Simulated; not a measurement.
# SiC/NbC: a contact from a semiconductor to a metal, part 3 of 5

Aim: where the metal's Fermi level sits in the semiconductor's gap in SiC/NbC, and what the stack passes. The semiconductor is SiC zinc blende(111), undoped, with its far face capped by hydrogen, and the metal is NbC rock salt(111), in direct contact. After relaxation the nearest pair at the metal is Nb–Si at 3.01 Å, at a slant. The common net has a side of 3.097 Å, which strains the semiconductor by +0.0 % and the metal by -2.7 %, against typed lattice constants near PBE's. The first steps treat the bulk crystals alone.

PBE DFT, plane waves, PAW files (the session's first sound run).

So far. Step 4 (Relaxing the interfaces): The largest force component on a free atom ends at 0.0080 eV/Å. At one or more of this run's solves the program warned of density in the dipole ramp over its bound, where dipole, forces and levels can be off.

### 5. T(E) from the semiconductor into the metal, atomic planes in the barrier 6, gap between the electrodes 10.07 Å

This step: PBE DFT, plane waves, PAW files; ballistic transmission by layer matching between semi-infinite leads.

System of this step: SiC/NbC. The cell holds 46 atoms: 22 C, 13 Si, 10 Nb and 1 H. Cell: a = 3.097 Å, b = 3.097 Å, c = 86.181 Å, α = 90.0°, β = 90.0°, γ = 120.0°. Regions: left electrode, 20 atoms (10 C and 10 Si); barrier, 6 atoms (3 C and 3 Si); right electrode, 19 atoms (10 Nb and 9 C). Vacuum lies along c.

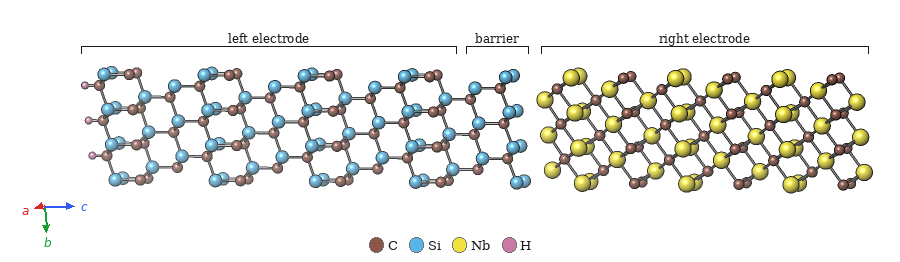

The cell of this step (carbon brown, silicon blue, niobium yellow, hydrogen pink). Bonds to atoms that aren't drawn are left out. 1×3×1 cells are drawn. Some periodic images of atoms are drawn too.

The semiconductor is one lead and the metal the other. The lead's open channels mark its band edges against the Fermi level.

input.yaml

```yaml
crystal:
  lattice:
    - [3.097, 0.0, 0.0]
    - [-1.5485, 2.6820806755, 0.0]
    - [0.0, 0.0, 86.1810622086]
  atoms:
    - { symbol: C, position: [0.66666667, 0.33333333, 0.1752125074] }
    - { symbol: Si, position: [0.0, 0.0, 0.1825471737] }
    - { symbol: C, position: [0.0, 0.0, 0.2045539006] }
    - { symbol: Si, position: [0.33333333, 0.66666667, 0.2118885669] }
    - { symbol: C, position: [0.33333333, 0.66666667, 0.2338952938] }
    - { symbol: Si, position: [0.66666667, 0.33333333, 0.2412299601] }
    - { symbol: C, position: [0.66666667, 0.33333333, 0.2632366869] }
    - { symbol: Si, position: [0.0, 0.0, 0.2705713533] }
    - { symbol: C, position: [0.0, 0.0, 0.2925780801] }
    - { symbol: Si, position: [0.33333333, 0.66666667, 0.2999127464] }
    - { symbol: C, position: [0.33333333, 0.66666667, 0.3219194733] }
    - { symbol: Si, position: [0.66666667, 0.33333333, 0.3292541396] }
    - { symbol: C, position: [0.66666667, 0.33333333, 0.3512608665] }
    - { symbol: Si, position: [0.0, 0.0, 0.3585955328] }
    - { symbol: C, position: [0.0, 0.0, 0.3806022597] }
    - { symbol: Si, position: [0.33333333, 0.66666667, 0.387936926] }
    - { symbol: C, position: [0.33333333, 0.66666667, 0.4099436528] }
    - { symbol: Si, position: [0.66666667, 0.33333333, 0.4172783192] }
    - { symbol: C, position: [0.66666667, 0.33333333, 0.4392811695] }
    - { symbol: Si, position: [0.0, 0.0, 0.4466161939] }
    - { symbol: C, position: [0.0, 0.0, 0.4686226237] }
    - { symbol: Si, position: [0.33333333, 0.66666667, 0.4759584479] }
    - { symbol: C, position: [0.33333333, 0.66666667, 0.4979750347] }
    - { symbol: Si, position: [0.66666667, 0.33333333, 0.5052979352] }
    - { symbol: C, position: [0.66666667, 0.33333333, 0.5273402772] }
    - { symbol: Si, position: [0.0, 0.0, 0.5354074502] }
    - { symbol: Nb, position: [0.33333333, 0.66666667, 0.5634496123] }
    - { symbol: C, position: [0.66666667, 0.33333333, 0.5775118273] }
    - { symbol: Nb, position: [0.0, 0.0, 0.593062421] }
    - { symbol: C, position: [0.33333333, 0.66666667, 0.608342977] }
    - { symbol: Nb, position: [0.66666667, 0.33333333, 0.6236235331] }
    - { symbol: C, position: [0.0, 0.0, 0.6389040891] }
    - { symbol: Nb, position: [0.33333333, 0.66666667, 0.6541846452] }
    - { symbol: C, position: [0.66666667, 0.33333333, 0.6694652012] }
    - { symbol: Nb, position: [0.0, 0.0, 0.6847457572] }
    - { symbol: C, position: [0.33333333, 0.66666667, 0.7000263133] }
    - { symbol: Nb, position: [0.66666667, 0.33333333, 0.7153068693] }
    - { symbol: C, position: [0.0, 0.0, 0.7305874254] }
    - { symbol: Nb, position: [0.33333333, 0.66666667, 0.7458679814] }
    - { symbol: C, position: [0.66666667, 0.33333333, 0.7611485374] }
    - { symbol: Nb, position: [0.0, 0.0, 0.7764290935] }
    - { symbol: C, position: [0.33333333, 0.66666667, 0.7917096495] }
    - { symbol: Nb, position: [0.66666667, 0.33333333, 0.8069902056] }
    - { symbol: C, position: [0.0, 0.0, 0.8222707616] }
    - { symbol: Nb, position: [0.33333333, 0.66666667, 0.8375513176] }
    - { symbol: H, position: [0.66666667, 0.33333333, 0.1624486824] }
kpoints:
  mp_grid: { grid: [12, 12, 1] }
scf:
  occupations: { method: fermi_dirac, width: 0.1 }
  max_iter: 150
hamiltonian:
  xc: pbe
efield:
  axis: 3
  dipole_correction: true
output:
  transmission:
    kmesh: [18, 18]
    e_range: [-2.5, 2.5]
    de: 0.05
    leads: [[8, 10], [35, 37]]
  dos: { projected: true, e_range: [-6, 5], de: 0.05 }
  write_potential: true
  write_density: true
  volumetric_format: npy
  elf: true
```

Launch:

```sh
$ dft run input.yaml --threads 4 --pin off --max-ram 12288MiB --backend cpu --events-out ev --progress --plain --runs-dir out
```

Numbers of over 12 decimals in the logs are rounded to 6 here.

The log of the run:

```text
[...]
Crystal: 46 atoms, lattice volume = 715.855 Å³
Basis set: ecut = 420 eV, 13909 PW (Γ)
Bands: 182, of which v1, the nominal top of the filled ones, is band 136 counted from 1 (135 counted from 0)
Symmetry: 6 space group operations
[...]
k-points: 19 of 144 (time reversal used)
[...]
SCF iter   1: F=—  HF=-59338.548756 eV  |F-HF|=—  |Δ(HF+E_count)|=         —  Δρ=6.40e-3  dr2=1.76e1  ethr=1.77e-3  p=-0.104 e·Å  D=-2.64e-2 V/Å  ΔV_dip=2.27 eV  dr2_dipole=2.29e-3  V_vac-E_F(+/−)=4.54/2.26 eV  ⟨swp⟩=10.4  Hψ=19355  notcnv=0  defer=124
[...]
SCF iter  21: F=-59338.370952 eV  HF=-59338.370952 eV  |F-HF|=6.10e-8  |Δ(HF+E_count)|=   1.56e-8  Δρ=1.19e-6  dr2=6.01e-8  ethr=3.69e-11  p=-0.055 e·Å  D=-1.40e-2 V/Å  ΔV_dip=1.21 eV  dr2_dipole=1.04e-8  V_vac-E_F(+/−)=4.63/3.42 eV  ⟨swp⟩=30.1  Hψ=15923  notcnv=0
SCF 1 converged in 21 iterations: F = -59338.370952 eV  dr2 = 6.01e-8
[...]
transmission: 219 of 2183 steps passed
transmission: 437 of 2183 steps passed
[...]
transmission: 2183 of 2183 steps passed
WARN: The output density's exchange-correlation potential varies sharply where the density is thin. Do not read a vacuum level from v_tot or v_xc, or from such a field of the output density. On a cell that repeats whose density bears no net charge and no dipole along the vacuum's axis use v_es (v_loc + v_h of the components); under efield.dipole_correction with no amplitude use v_es + v_field, which holds any externa [...]
SCF converged after 21 iterations
Free energy (F): -59338.370952 eV
[...]
Internal energy: -59338.069159 eV  (E = F + TS)
E sigma→0 (E₀):  -59338.220055 eV
Entropy (-TS):   -0.301793 eV (-6.561 meV/atom)
Fermi energy:    8.353042 eV
Dipole field:    D = -0.014062 V/Å  (p = -0.055631 e·Å, saw-weighted, corrected)
Work function:   Φ+ = 4.6342 eV   Φ− = 3.4222 eV
[...]
--- Band table (eV; the first three rows and the last of 19) ---
  k-point 0: bands = [... 132 lower, 7.8398, 7.8398, 7.9004, 7.9282, 7.9282, 8.1554, 8.2696, 8.2696, ... 42 higher]
  k-point 1: bands = [... 132 lower, 7.5743, 7.7190, 7.7377, 7.8752, 8.1029, 8.1074, 8.3922, 8.5407, ... 42 higher]
  k-point 2: bands = [... 132 lower, 7.3864, 7.6376, 7.9214, 7.9359, 8.1092, 8.2263, 8.4041, 8.6005, ... 42 higher]
  k-point 18: bands = [... 132 lower, 9.2251, 9.2618, 9.2970, 9.3214, 9.3875, 9.4496, 9.5370, 9.5962, ... 42 higher]
--- Transmission ---
  basis      : 73 plane waves across, 59 finite elements along
  points     : 37, standing for a mesh of 18 x 18
  energies   : 101 from -2.500000 to 2.500000 eV about the Fermi level, 0.050000 eV apart; the leads are filled to 0.000000 eV, and channels, transmission and decay are at 0.000000 eV
  crystal 0  : C1Si1, at the sites [8, 10], period 2.5287 Å, over 31.61 Å; its Hamiltonian steps by up to 1.2 meV
    offset         : up to 0.0000 Å between an atom of the period and one for which it stands
    channels       : 0.000000e0 a spin
    conductance    : none, the energies end too early or step too widely for 300 K: set another output.transmission.e_range or a lower de, or, where they end at an eighth of basis.ecutwfc, a higher one
    slowest decay  : 0.1917 /Å at (0.5000, 0.0000)
  crystal 1  : C1Nb1, at the sites [35, 37], period 2.6338 Å, over 22.39 Å; its Hamiltonian steps by up to 19.3 meV
[...]
channels       : 1.092593e0 a spin
[...]
slowest decay  : 0.1311 /Å at (0.3333, 0.2778)
  junction   : crystal 0 to crystal 1, 31.54 to 59.14 Å
    transmission   : 0.000000e0 a spin
[...]
```

It took 6.4 min on 4 threads of Arm Neoverse V1, shared host; peak memory 4.4 GiB.

Reading the cycles: dr2 is the Hartree energy of the density residual (eV), the measure of convergence; HF is the Harris–Foulkes estimate of the energy, which meets the free energy F at convergence.

This step gave:

```
free energy                                         : -59338.3710 eV
Fermi energy                                        : 8.353 eV
level to which the leads are filled                 : 0 eV from the Fermi level
transmission at the Fermi level (a spin, zone mean) : 0
channels of the lower lead                          : 0
channels of the upper lead                          : 1.093
potential step in the lower lead                    : 1.2 meV
potential step in the upper lead                    : 19.3 meV
work function, upper face                           : 4.634 eV
work function, lower face                           : 3.422 eV
dipole along the normal                             : -0.05563 e·Å
dipole's counter field                              : -0.01406 V/Å
```

One spin. The transmission, zone mean by energy, zero at the Fermi level:

| energy (eV) | transmission, zone mean |
| --- | --- |
| -2.500 | 0.0798 |
| -2.000 | 0.0246 |
| -1.500 | 0.0685 |
| -1.250 | 0.159 |
| -1.000 | 0.0358 |
| -0.500 | 0 |
| 0.000 | 0 |
| 0.500 | 0 |
| 1.000 | 0.00459 |
| 1.500 | 0.0122 |
| 1.750 | 0.0441 |
| 2.000 | 0.0968 |
| 2.500 | 0.125 |

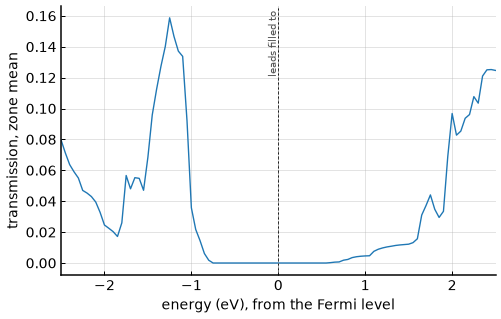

Transmission, zone mean, plotted against energy.

One spin. The open channels, zone mean by energy, zero at the Fermi level:

| energy (eV) | lower lead | upper lead |
| --- | --- | --- |
| -2.5000 | 1.58 | 0.704 |
| -2.2500 | 1.39 | 0.444 |
| -2.0000 | 1.32 | 0.370 |
| -1.7500 | 0.972 | 0.407 |
| -1.5000 | 0.620 | 0.404 |
| -1.2500 | 0.435 | 0.580 |
| -1.0000 | 0.213 | 0.75 |
| -0.7500 | 0 | 0.917 |
| -0.5000 | 0 | 0.966 |
| -0.2500 | 0 | 1.15 |
| 0.0000 | 0 | 1.09 |
| 0.2500 | 0 | 1.31 |
| 0.5000 | 0 | 1.40 |
| 0.7500 | 0.0278 | 1.47 |
| 1.0000 | 0.0648 | 1.73 |
| 1.2500 | 0.139 | 1.73 |
| 1.5000 | 0.176 | 1.52 |
| 1.7500 | 0.306 | 1.84 |
| 2.0000 | 0.343 | 2.20 |
| 2.2500 | 0.472 | 1.70 |
| 2.5000 | 0.528 | 1.44 |

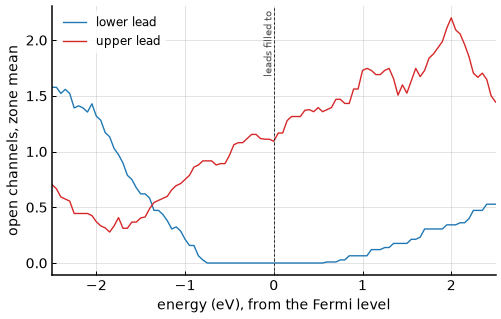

Open channels, zone mean, plotted against energy.

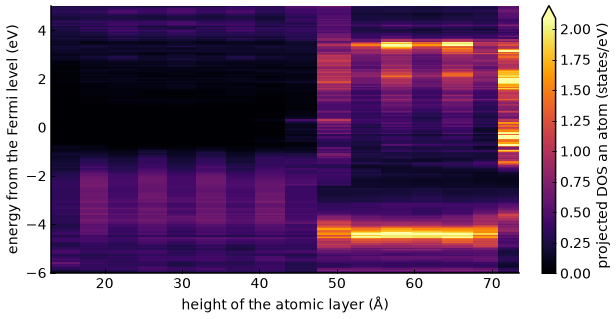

Projected DOS an atom over height of the atomic layer and energy from the Fermi level. Layers: H C Si C Si C Si C Si C Si C Si C Si C Si C Si C Si C Si C Si C Si Nb C Nb C Nb C Nb C Nb C Nb C Nb C Nb C Nb C Nb; projections on atoms miss part of the total, and the computed bands can run out at the top of the range; a column is the mean of 3 neighbouring layers, the last of those left over.

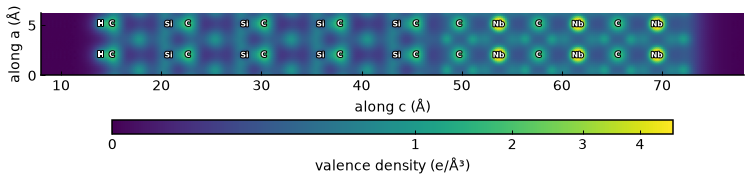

Valence density in the ca plane at fractional y = 0.333, with atoms of C and Si and Nb and H within 0.2 Å of it. It is the smooth field of the valence electrons, not physical close to the nuclei. The colour scale is stretched toward low values. The far vacuum is left out of the map.

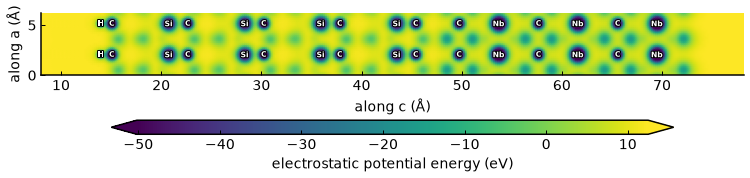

Electrostatic potential energy in the ca plane at fractional y = 0.333, with atoms of C and Si and Nb and H within 0.2 Å of it. With pseudopotentials it is smooth inside the atoms' cores, unlike the true potential. The far vacuum is left out of the map.

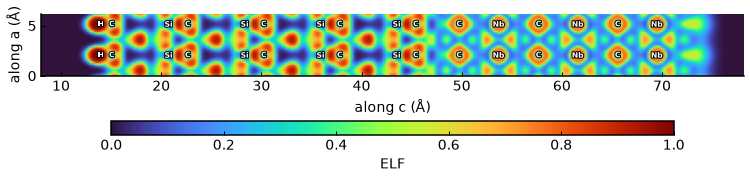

ELF in the ca plane at fractional y = 0.333, with atoms of C and Si and Nb and H within 0.2 Å of it. It is the smooth field of the valence electrons, not physical close to the nuclei. The far vacuum is left out of the map.

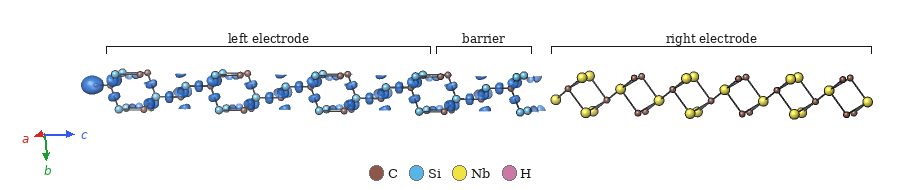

Surface of ELF = 0.85. Bonds to atoms that aren't drawn are left out. H lies hidden behind other atoms in this view.

The semiconductor's channels close between -0.80 and +0.60 eV. In the worse lead the potential repeats within 19 meV, which the program lets pass.

(Part 3 of 5 ends here.)

[Logs are printed without paths, hosts, clocks, repeated set-up lines and the standing remarks that a program may print on its own settings, such as how far it seeks lower states.]

[Hosts, paths, dates, database ids (printed as entryN), source tags and the programs' standing remarks are cut or masked in the printed files.]
